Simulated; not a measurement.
## Dielectric response of MgF2 (110) films

How well do thin rutile MgF2 (110) films screen a perpendicular field?

Method: plane-wave DFT, PBEsol, built-in PAW.

**1. Starting point**

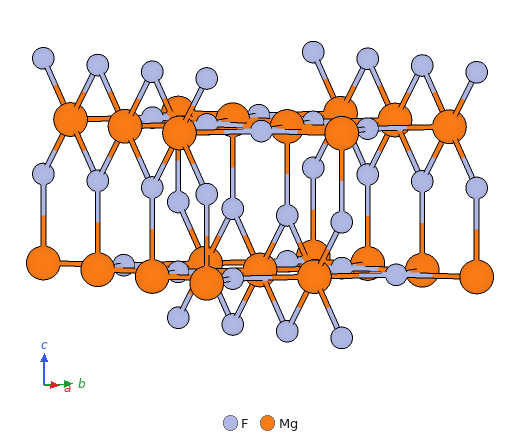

The starting structure, seen from the side, with the c axis up (fluorine light blue, magnesium orange). 3×1×1 cells are drawn. Some periodic images of atoms are drawn too.

The cell holds 12 atoms: 8 F and 4 Mg. Its edges and angles: a = 3.052 Å, b = 6.541 Å, c = 23.847 Å, α = 90.0°, β = 90.0°, γ = 90.0°. It derives from MgF2 (rutile MgF2). Vacuum lies along c.

As a file:

```cif
data_structure
_symmetry_space_group_name_H-M 'P 1'
_symmetry_Int_Tables_number 1
_cell_length_a 3.0520
_cell_length_b 6.5407
_cell_length_c 23.8474
_cell_angle_alpha 90.000
_cell_angle_beta 90.000
_cell_angle_gamma 90.000
_cell_volume 476.05
loop_
_atom_site_label
_atom_site_type_symbol
_atom_site_fract_x
_atom_site_fract_y
_atom_site_fract_z
_atom_site_occupancy
F1 F 0.00000 0.50000 0.37740 1
Mg2 Mg 0.00000 0.00000 0.43143 1
Mg3 Mg 0.50000 0.50000 0.43143 1
F4 F 0.50000 0.80300 0.43143 1
F5 F 0.50000 0.19700 0.43143 1
F6 F 0.00000 0.50000 0.48546 1
F7 F 0.00000 0.00000 0.51454 1
Mg8 Mg 0.00000 0.50000 0.56857 1
Mg9 Mg 0.50000 0.00000 0.56857 1
F10 F 0.50000 0.30300 0.56857 1
F11 F 0.50000 0.69700 0.56857 1
F12 F 0.00000 0.00000 0.62260 1
```

**2. Relaxation, 12 atoms, units 2**

The structure is relaxed first, because levels and dipoles at a surface follow the positions of the outer atoms.

Input file input.yaml:

```yaml
crystal:
  lattice:
    - [3.052, 0.0, 0.0]
    - [0.0, 6.54073773, 0.0]
    - [0.0, 0.0, 23.847419527]
  atoms:
    - { symbol: F, position: [0.0, 0.5, 0.3773993236] }
    - { symbol: Mg, position: [0.0, 0.0, 0.4314313891] }
    - { symbol: Mg, position: [0.5, 0.5, 0.4314313891] }
    - { symbol: F, position: [0.5, 0.803, 0.4314313891] }
    - { symbol: F, position: [0.5, 0.197, 0.4314313891] }
    - { symbol: F, position: [0.0, 0.5, 0.4854634545] }
    - { symbol: F, position: [0.0, 0.0, 0.5145365455] }
    - { symbol: Mg, position: [0.0, 0.5, 0.5685686109] }
    - { symbol: Mg, position: [0.5, 0.0, 0.5685686109] }
    - { symbol: F, position: [0.5, 0.303, 0.5685686109] }
    - { symbol: F, position: [0.5, 0.697, 0.5685686109] }
    - { symbol: F, position: [0.0, 0.0, 0.6226006764] }
kpoints:
  mp_grid: { grid: [8, 4, 1] }
hamiltonian:
  xc: pbesol
scf:
  occupations: { method: fixed }
  convergence: { dr2_threshold: 1.0e-09 }
efield:
  axis: 3
  dipole_correction: true
  ramp_position: 0.97
  ramp_width: 0.06
relax:
  f_tol: 0.003
  max_steps: 100
output:
  eigenvalues: true
  write_potential: true
  write_density: true
  volumetric_format: npy
```

Started as:

```
$ dft run input.yaml --threads 4 --pin off --max-ram 12288MiB --backend cpu --events-out ev --progress --plain --runs-dir out
```

Numbers of over 12 decimals in the logs are rounded to 6 here.

Output:

```text
Engine: dft, aarch64-unknown-linux-gnu
Pseudopotentials: kind: paw
Pseudopotential: F, paw, valence charge 7, recommended cutoff 420 eV (normal), F.paw
Pseudopotential: Mg, paw, valence charge 10, recommended cutoff 420 eV (normal), Mg.paw
Functional definition: PBEsol
  exchange = pbesol_x
  correlation = pbesol_c
Crystal: 12 atoms, lattice volume = 476.050 Å³
Basis set: ecut = 420 eV, 9229 PW (Γ), exchange–correlation on 48×90×320 points (8 copies of the dense FFT grid, shifted against one another)
Bands: 60, of which v1, the nominal top of the filled ones, is band 48 counted from 1 (47 counted from 0)
Symmetry: 4 space group operations
k-points: 15 of 32
Non-local potential: F, projectors of the file, l = 0: 2, l = 1: 2, l = 2: 1
Non-local potential: Mg, projectors of the file, l = 0: 3, l = 1: 2, l = 2: 1
PAW form: soft (Blöchl's): semilocal exchange-correlation on the pseudo side does not see the compensation charge
PAW frozen core: F, regenerated for the run's functional, and the local potential with it (the file was generated under x = pbe(κ = 0.804, μ = 0.219515), c = pbe(β = 0.066725))
PAW frozen core: Mg, regenerated for the run's functional, and the local potential with it (the file was generated under x = pbe(κ = 0.804, μ = 0.219515), c = pbe(β = 0.066725))
PAW one-centre angular grid: F, 110 points (default); XC on 64 Gauss nodes
PAW one-centre angular grid: Mg, 110 points (default); XC on 64 Gauss nodes
Initial density: superposition of atomic densities (neutral atoms: chi_scale 0, normalization atom), corrected by the library's trained network
Initial wavefunctions: pseudopotential atomic-orbital guess
Functional: x = pbesol(κ = 0.804, μ = 0.123457), c = pbesol(β = 0.046)
SCF iter   1: F=—  HF=-14069.692577 eV  |F-HF|=—  |Δ(HF+E_count)|=         —  Δρ=7.79e-3  dr2=2.05e-1  ethr=1.77e-3  p=0.000 e·Å  D=6.02e-14 V/Å  ΔV_dip=-0.00 eV  dr2_dipole=2.19e-9  V_vac-E_F(+/−)=7.84/7.84 eV  ⟨swp⟩=6.2  Hψ=3357  notcnv=0  defer=150
efield: sawtooth ramp at fractional position 0.9700 (set: `efield.ramp_position`, or a place that a band, a saddle search or an elastic batch's reference lends), width 0.0600; the density the first Hamiltonian is built on has a dipole p = 0.000 e·Å; the dipole correction subtracts the counter field D = 6.02e-14 V/Å, which shifts the + side's vacuum level by -0.00 eV against the − side's; the planar-averaged density in the ramp window peaks in size at 3.3e-6 e/Å³
preconditioner: auto → Resta (q_TF=auto, 2.089 Å⁻¹)  ε∞=1.7  [insulator: Δε(μ)=4.657 eV  Ē_g=16.805 eV  n_scr=64 (ndim 8)  ℏωp=13.6 eV  f_vac=0.701  ε∞_Penn≈1.7  vacuum switching on, ρ_ref=2.0e-2 e/Å³]
SCF iter   2: F=—  HF=-14069.639643 eV  |F-HF|=—  |Δ(HF+E_count)|=   5.29e-2  Δρ=2.85e-3  dr2=1.90e-2  ethr=2.13e-4  p=-0.000 e·Å  D=-1.25e-5 V/Å  ΔV_dip=0.00 eV  dr2_dipole=1.44e-9  V_vac-E_F(+/−)=8.28/8.28 eV  ⟨swp⟩=2.6  Hψ=1503  notcnv=0  defer=150
density mixer auto → msr1: gapped (density of states about μ 0.00 of a free-electron gas's, 64 screened modes)
SCF iter   3: F=—  HF=-14069.635079 eV  |F-HF|=—  |Δ(HF+E_count)|=   4.56e-3  Δρ=4.92e-4  dr2=1.94e-3  ethr=1.98e-5  p=-0.000 e·Å  D=-4.55e-6 V/Å  ΔV_dip=0.00 eV  dr2_dipole=7.56e-11  V_vac-E_F(+/−)=8.19/8.19 eV  ⟨swp⟩=3.0  Hψ=1262  notcnv=0  defer=150
SCF iter   4: F=—  HF=-14069.635275 eV  |F-HF|=—  |Δ(HF+E_count)|=   1.96e-4  Δρ=3.35e-4  dr2=3.05e-4  ethr=2.03e-6  p=-0.000 e·Å  D=-5.57e-7 V/Å  ΔV_dip=0.00 eV  dr2_dipole=1.18e-11  V_vac-E_F(+/−)=8.24/8.24 eV  ⟨swp⟩=3.3  Hψ=1535  notcnv=0  defer=150
SCF iter   5: F=—  HF=-14069.635292 eV  |F-HF|=—  |Δ(HF+E_count)|=   1.70e-5  Δρ=8.44e-5  dr2=1.60e-5  ethr=3.17e-7  p=0.000 e·Å  D=7.61e-7 V/Å  ΔV_dip=-0.00 eV  dr2_dipole=9.22e-12  V_vac-E_F(+/−)=8.24/8.24 eV  ⟨swp⟩=2.0  Hψ=1232  notcnv=0  defer=150
SCF iter   6: F=—  HF=-14069.635297 eV  |F-HF|=—  |Δ(HF+E_count)|=   5.42e-6  Δρ=2.45e-5  dr2=1.45e-6  ethr=1.66e-8  p=-0.000 e·Å  D=-7.40e-7 V/Å  ΔV_dip=0.00 eV  dr2_dipole=3.77e-12  V_vac-E_F(+/−)=8.24/8.24 eV  ⟨swp⟩=2.8  Hψ=1636  notcnv=0  defer=149
SCF iter   7: F=—  HF=-14069.635303 eV  |F-HF|=—  |Δ(HF+E_count)|=   6.06e-6  Δρ=3.79e-6  dr2=3.47e-8  ethr=1.51e-9  p=0.000 e·Å  D=3.56e-7 V/Å  ΔV_dip=-0.00 eV  dr2_dipole=3.71e-12  V_vac-E_F(+/−)=8.24/8.24 eV  ⟨swp⟩=2.0  Hψ=1379  notcnv=0  defer=148
SCF iter   8: F=—  HF=-14069.635303 eV  |F-HF|=—  |Δ(HF+E_count)|=   1.52e-8  Δρ=1.16e-6  dr2=3.70e-9  ethr=3.61e-11  p=-0.000 e·Å  D=-3.93e-7 V/Å  ΔV_dip=0.00 eV  dr2_dipole=2.61e-12  V_vac-E_F(+/−)=8.24/8.24 eV  ⟨swp⟩=2.1  Hψ=1493  notcnv=0  defer=148
iter 9 did not close the SCF: its close was put off until two iterations running show no level that it waits for move by more than its bar (scf_convergence_deferred on its scf_iter line)
SCF iter   9: F=-14069.635303 eV  HF=-14069.635303 eV  |F-HF|=4.91e-10  |Δ(HF+E_count)|=   1.24e-9  Δρ=5.54e-7  dr2=8.19e-10  ethr=1.04e-12  p=0.000 e·Å  D=1.36e-7 V/Å  ΔV_dip=-0.00 eV  dr2_dipole=7.29e-13  V_vac-E_F(+/−)=8.24/8.24 eV  ⟨swp⟩=23.5  Hψ=7791  notcnv=0
iter 10 did not close the SCF: its close was put off until two iterations running show no level that it waits for move by more than its bar (scf_convergence_deferred on its scf_iter line)
SCF iter  10: F=-14069.635303 eV  HF=-14069.635303 eV  |F-HF|=1.46e-11  |Δ(HF+E_count)|=  9.09e-12  Δρ=8.94e-8  dr2=1.72e-11  ethr=1.00e-12  p=-0.000 e·Å  D=-2.00e-8 V/Å  ΔV_dip=0.00 eV  dr2_dipole=1.27e-15  V_vac-E_F(+/−)=8.24/8.24 eV  ⟨swp⟩=7.1  Hψ=5198  notcnv=0
SCF iter  11: F=-14069.635303 eV  HF=-14069.635303 eV  |F-HF|=7.28e-12  |Δ(HF+E_count)|=  9.09e-12  Δρ=2.82e-8  dr2=2.08e-12  ethr=1.00e-12  p=0.000 e·Å  D=1.26e-8 V/Å  ΔV_dip=-0.00 eV  dr2_dipole=3.80e-15  V_vac-E_F(+/−)=8.24/8.24 eV  ⟨swp⟩=6.0  Hψ=4415  notcnv=0
SCF 1 converged in 11 iterations: F = -14069.635303 eV  dr2 = 2.08e-12
  greatest PAW one-centre occupation: 1.000 electrons in one spin orbital (limit 2), on the Mg atom at site 8 (counted from 0), in its partial waves of l = 0
relax step   1: F+E_penalty+E_count = -14069.63530336 eV  Δ(F+E_penalty+E_count) = +0.000e0 eV  max|allowed force component| = 1.438e0 eV/Å  Δτ_max = 0.0000 Å  (11 SCF iters, accepted)
Initial density: handed on by an earlier stage of this run
Initial wavefunctions: those handed on with the density
iter 1 solved again at ethr=8.96e-5 eV; its pass at ethr=3.10e-3 eV (dr2=8.60e-2 eV) is discarded
[...]
SCF iter   1: F=—  HF=-14070.262131 eV  |F-HF|=—  |Δ(HF+E_count)|=         —  Δρ=7.55e-5  dr2=3.20e-5  ethr=2.73e-7  p=-0.000 e·Å  D=-5.62e-8 V/Å  ΔV_dip=0.00 eV  dr2_dipole=6.46e-15  V_vac-E_F(+/−)=9.15/9.15 eV  ⟨swp⟩=2.0  Hψ=1605  notcnv=0  defer=150
efield: sawtooth ramp at fractional position 0.9700 (set: `efield.ramp_position`, or a place that a band, a saddle search or an elastic batch's reference lends), width 0.0600; the density the first Hamiltonian is built on has a dipole p = -0.000 e·Å; the dipole correction subtracts the counter field D = -5.62e-8 V/Å, which shifts the + side's vacuum level by +0.00 eV against the − side's; the planar-averaged density in the ramp window peaks in size at 6.1e-7 e/Å³
preconditioner: auto → Resta (q_TF=auto, 2.089 Å⁻¹)  ε∞=1.6  [insulator: Δε(μ)=6.065 eV  Ē_g=17.122 eV  n_scr=64 (ndim 8)  ℏωp=13.6 eV  f_vac=0.696  ε∞_Penn≈1.6  vacuum switching on, ρ_ref=2.1e-2 e/Å³]
SCF iter   2: F=—  HF=-14070.262122 eV  |F-HF|=—  |Δ(HF+E_count)|=   8.49e-6  Δρ=4.07e-5  dr2=7.17e-6  ethr=3.33e-8  p=-0.000 e·Å  D=-3.14e-8 V/Å  ΔV_dip=0.00 eV  dr2_dipole=1.67e-16  V_vac-E_F(+/−)=9.15/9.15 eV  ⟨swp⟩=2.1  Hψ=1322  notcnv=0  defer=113  κ⁻¹=1.0e0(r=1)
density mixer auto → broyden: gapped, where msr1 would fit the directions that read negative (density of states about μ 0.00 of a free-electron gas's, 64 screened modes)
SCF iter   3: F=—  HF=-14070.262124 eV  |F-HF|=—  |Δ(HF+E_count)|=   1.78e-6  Δρ=1.31e-5  dr2=4.08e-7  ethr=7.47e-9  p=-0.000 e·Å  D=-2.42e-8 V/Å  ΔV_dip=0.00 eV  dr2_dipole=2.94e-16  V_vac-E_F(+/−)=9.15/9.15 eV  ⟨swp⟩=2.0  Hψ=1225  notcnv=0  defer=103  κ⁻¹=1.2e-1(r=2)
SCF iter   4: F=—  HF=-14070.262124 eV  |F-HF|=—  |Δ(HF+E_count)|=   2.34e-8  Δρ=5.52e-6  dr2=6.97e-8  ethr=4.25e-10  p=-0.000 e·Å  D=-2.96e-8 V/Å  ΔV_dip=0.00 eV  dr2_dipole=4.09e-15  V_vac-E_F(+/−)=9.15/9.15 eV  ⟨swp⟩=2.0  Hψ=1240  notcnv=0  defer=103  κ⁻¹=7.3e-3(r=3)
SCF iter   5: F=—  HF=-14070.262124 eV  |F-HF|=—  |Δ(HF+E_count)|=   2.33e-8  Δρ=9.69e-7  dr2=1.37e-9  ethr=7.26e-11  p=-0.000 e·Å  D=-6.04e-8 V/Å  ΔV_dip=0.00 eV  dr2_dipole=4.97e-14  V_vac-E_F(+/−)=9.15/9.15 eV  ⟨swp⟩=2.0  Hψ=1228  notcnv=0  defer=103  κ⁻¹=2.3e-4(r=4)
iter 6 did not close the SCF: its close was put off until two iterations running show no level that it waits for move by more than its bar (scf_convergence_deferred on its scf_iter line)
SCF iter   6: F=-14070.262124 eV  HF=-14070.262124 eV  |F-HF|=1.87e-10  |Δ(HF+E_count)|=   1.36e-9  Δρ=3.81e-7  dr2=2.59e-10  ethr=1.04e-12  p=0.000 e·Å  D=1.10e-8 V/Å  ΔV_dip=-0.00 eV  dr2_dipole=2.02e-15  V_vac-E_F(+/−)=9.15/9.15 eV  ⟨swp⟩=14.1  Hψ=5870  notcnv=0  κ⁻¹=3.9e-5(r=5)
iter 7 did not close the SCF: its close was put off until two iterations running show no level that it waits for move by more than its bar (scf_convergence_deferred on its scf_iter line)
SCF iter   7: F=-14070.262124 eV  HF=-14070.262124 eV  |F-HF|=7.28e-11  |Δ(HF+E_count)|=  2.55e-10  Δρ=7.15e-8  dr2=1.16e-11  ethr=1.00e-12  p=0.000 e·Å  D=3.97e-8 V/Å  ΔV_dip=-0.00 eV  dr2_dipole=3.75e-16  V_vac-E_F(+/−)=9.15/9.15 eV  ⟨swp⟩=7.0  Hψ=4992  notcnv=0  κ⁻¹=2.3e-6(r=6)
SCF iter   8: F=-14070.262124 eV  HF=-14070.262124 eV  |F-HF|=1.46e-11  |Δ(HF+E_count)|=  1.27e-11  Δρ=2.52e-8  dr2=1.14e-12  ethr=1.00e-12  p=0.000 e·Å  D=3.50e-8 V/Å  ΔV_dip=-0.00 eV  dr2_dipole=5.89e-17  V_vac-E_F(+/−)=9.15/9.15 eV  ⟨swp⟩=6.0  Hψ=4316  notcnv=0
SCF 6 converged in 8 iterations: F = -14070.262124 eV  dr2 = 1.14e-12
relax step   6: F+E_penalty+E_count = -14070.26212388 eV  Δ(F+E_penalty+E_count) = -3.259e-5 eV  max|allowed force component| = 4.062e-4 eV/Å  Δτ_max = 0.0020 Å  (8 SCF iters, accepted)
WARN: The output density's exchange-correlation potential varies sharply where the density is thin. Do not read a vacuum level from v_tot or v_xc, or from such a field of the output density. On a cell that repeats whose density bears no net charge and no dipole along the vacuum's axis use v_es (v_loc + v_h of the components); under efield.dipole_correction with no amplitude use v_es + v_field, which holds any externa [...]
SCF converged after 8 iterations
Stability not checked: this state was not tested for a lower state beside it, because the mixer in use, unlike msr1, does not test its closes by its own steps (another_mixer; see scf.mixing.algorithm and scf.lower_state_search)
Free energy (F): -14070.262124 eV
Harris-Foulkes:  -14070.262124 eV  (|F-HF|=1.46e-11)
Internal energy: -14070.262124 eV  (E = F + TS)
E sigma→0 (E₀):  -14070.262124 eV
Fermi energy:    -5.777727 eV
Dipole field:    D = 0.000000 V/Å  (p = 0.000000 e·Å, saw-weighted, corrected)
Work function:   Φ+ = 9.1484 eV   Φ− = 9.1484 eV
Levels:          The Fermi level and band energies are counted from a zero that moves with the ramp; work functions are not
--- Per-component energies (eV) ---
  E_band       = -2453.085570
  E_kinetic    = 1965.037836
  E_local      = -98690.196833  (includes V_loc(G=0)·N_el)
  E_nonlocal   = 973.066017
  E_hartree    = 47449.123720
  E_xc         = -748.021445
  E_vxc        = -965.578683  (∫ρ·V_xc dr)
  E_paw        = -2675.105117  (= ΣΔE_a)
  E_vpaw       = -633.677708  (= ΣTr[D̂ρ^β])
  E_aug_tail   = 0.016356  (compensation charges beyond the density's cutoff)
  E_efield     = 0.000000  (sawtooth field / dipole correction)
  E_vefield    = -0.000000  (∫n·V_field dr)
  E_ewald      = 37655.242352
  E_core_change = 0.574990  (= ΣΔE_core)
  E_smearing   = -0.000000  (= −TS)
  E_closure    = 0.000000  (closes the sum)
  Σ components = -14070.262124   (vs F -14070.262124, Δ=0.00e0)
--- Forces (eV/Å), atoms counted from 1 ---
  atom   1  F      0.00000000    -0.00000000    -0.00040624
  atom   2  Mg    -0.00000000     0.00000000     0.00039937
  atom   3  Mg    -0.00000000    -0.00000000     0.00037527
  atom   4  F     -0.00000000    -0.00032636    -0.00019094
  atom   5  F      0.00000000     0.00032636    -0.00019094
  atom   6  F      0.00000000    -0.00000000    -0.00016727
  atom   7  F     -0.00000000     0.00000000     0.00016822
  atom   8  Mg     0.00000000    -0.00000000    -0.00040032
  atom   9  Mg     0.00000000    -0.00000000    -0.00037586
  atom  10  F     -0.00000000    -0.00032640     0.00019124
  atom  11  F      0.00000000     0.00032640     0.00019124
  atom  12  F     -0.00000000    -0.00000000     0.00040622
  max |Σ_I F_I| component: 7.33e-9 eV/Å
--- Band table (eV; the first three rows and the last of 15) ---
  k-point 0: bands = [... 44 lower, -6.1444, -6.0628, -5.8497, -5.8162, 0.2905, 1.3011, 2.8161, 3.4771, ... 8 higher]
  k-point 1: bands = [... 44 lower, -6.1320, -6.0647, -5.8791, -5.8546, 0.6253, 1.4872, 2.9392, 3.0561, ... 8 higher]
  k-point 2: bands = [... 44 lower, -6.0912, -6.0912, -5.9008, -5.9008, 1.3935, 1.3935, 2.6007, 2.6007, ... 8 higher]
  k-point 14: bands = [... 44 lower, -5.9458, -5.9458, -5.7989, -5.7989, 4.4978, 4.4978, 5.4500, 5.4500, ... 8 higher]
--- Relaxed structure (6 steps of the walk, 6 accepted, 0 SCFs on fresh bases) ---
  F+E_penalty+E_count = -14070.26212388 eV   max|allowed force component| = 4.062e-4 eV/Å
  atoms:
    - { symbol: F, position: [2.4627231882889192e-18, 0.5, 0.371722] }
    - { symbol: Mg, position: [-3.955621394972082e-18, 0, 0.440551] }
    - { symbol: Mg, position: [0.500000, 0.5, 0.418558] }
    - { symbol: F, position: [0.500000, 0.811294, 0.427979] }
    - { symbol: F, position: [0.500000, 0.188706, 0.427979] }
    - { symbol: F, position: [2.7072109701584494e-18, 0.5, 0.479222] }
    - { symbol: F, position: [-2.7072105127171354e-18, 0, 0.520778] }
    - { symbol: Mg, position: [3.9556208879452186e-18, 0.5, 0.559449] }
    - { symbol: Mg, position: [0.500000, 0, 0.581442] }
    - { symbol: F, position: [0.500000, 0.311294, 0.572021] }
    - { symbol: F, position: [0.500000, 0.688706, 0.572021] }
    - { symbol: F, position: [-2.4627237557335993e-18, 0, 0.628278] }
```

The job ended after 74 s (4 threads of Arm Neoverse V1, shared host; peak memory 1 GiB; 4.8 min of CPU time).

Step by step:

```csv
step,energy less that of the first step (eV),largest force component (eV/Å)
1,0.0000,1.4380
2,-0.3077,1.3327
3,-0.6060,0.3432
4,-0.6262,0.0272
5,-0.6268,0.0145
6,-0.6268,0.0004
```

Forces are held to the 4 operations that the run works with; a distortion that breaks them can't arise in this run.

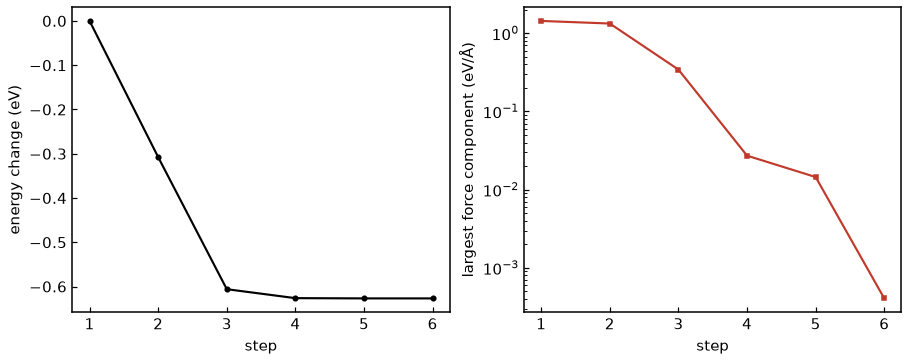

Energy and largest force along the relaxation.

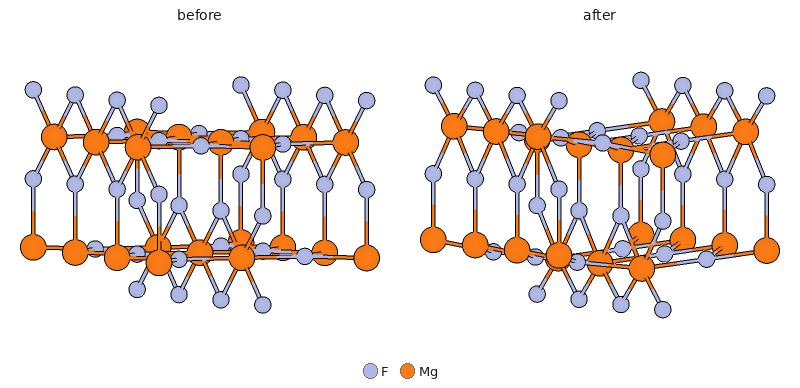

Before and after, at one scale.

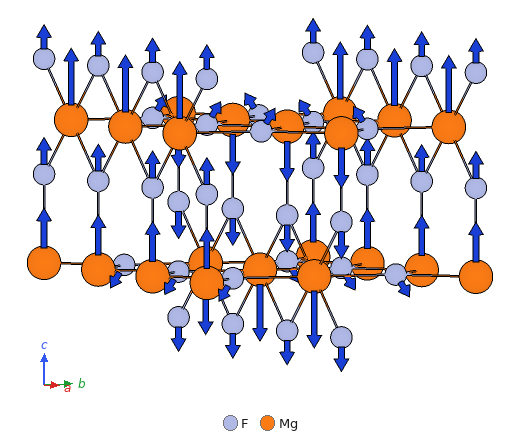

Displacements in the relaxation, exaggerated; the longest in the cell stands for 0.31 Å. 3×1×1 cells are drawn. Some periodic images of atoms are drawn too.

The atoms that moved most (Å):

```csv
atom,dx,dy,dz,length
Mg9,0.000,0.000,0.307,0.307
Mg3,0.000,0.000,-0.307,0.307
Mg2,0.000,0.000,0.217,0.217
Mg8,0.000,0.000,-0.217,0.217
F6,0.000,0.000,-0.149,0.149
F7,0.000,0.000,0.149,0.149
F12,0.000,0.000,0.135,0.135
F1,0.000,0.000,-0.135,0.135
```

This step gave:

```yaml
gap_on_the_k_mesh: 6.068 eV
dipole_along_the_normal: 7.44e-8 e·Å
ionisation_energy_upper_face: 9.148 eV
electron_affinity_upper_face: 3.080 eV
```

Running mean over 3.27 Å of the planar mean; the ramp of the sawtooth is left out. Table of electron's electrostatic potential energy less the highest filled level by z:

```csv
z (Å),electron's electrostatic potential energy less the highest filled level (eV)
3,9.15
4,9.15
5,9.15
6,9.14
7,8.79
8,7.02
9,2.16
10,-0.192
11,-0.461
12,-0.176
13,-0.420
14,0.00816
15,2.87
16,7.40
17,8.94
18,9.14
19,9.15
20,9.15
```

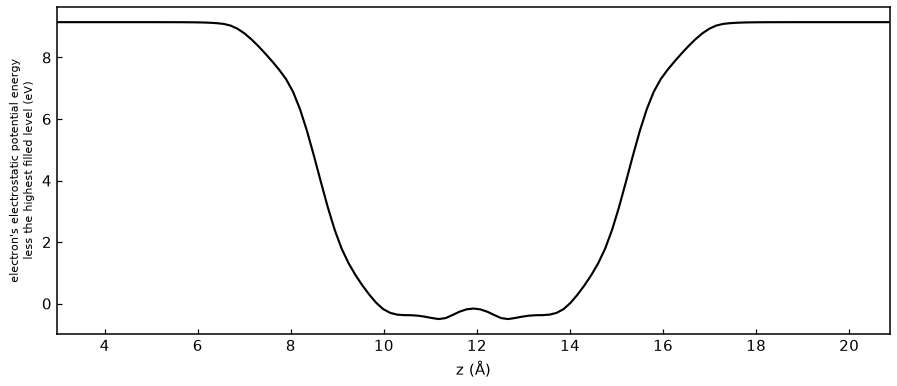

Electron's electrostatic potential energy less the highest filled level, plotted against z.

The relaxation took 6 steps and lowered the energy by 0.63 eV; the largest force on the free atoms ends at 4.1e-4 eV/Å.

The gap is 6.07 eV, with the valence edge 9.15 eV and the conduction edge 3.08 eV under the upper vacuum level.

[end of part 1 of 5]

[Logs are printed without paths, hosts, clocks, repeated set-up lines and the standing remarks that a program may print on its own settings, such as how far it seeks lower states.]

[Hosts, paths, dates, database ids (printed as entryN), source tags and the programs' standing remarks are cut or masked in the printed files.]

[Maps of the electrostatic potential energy from the program leave out the sawtooth potential of an applied field or a dipole correction, so their vacuum need not be flat; planar profiles and work functions include it.]
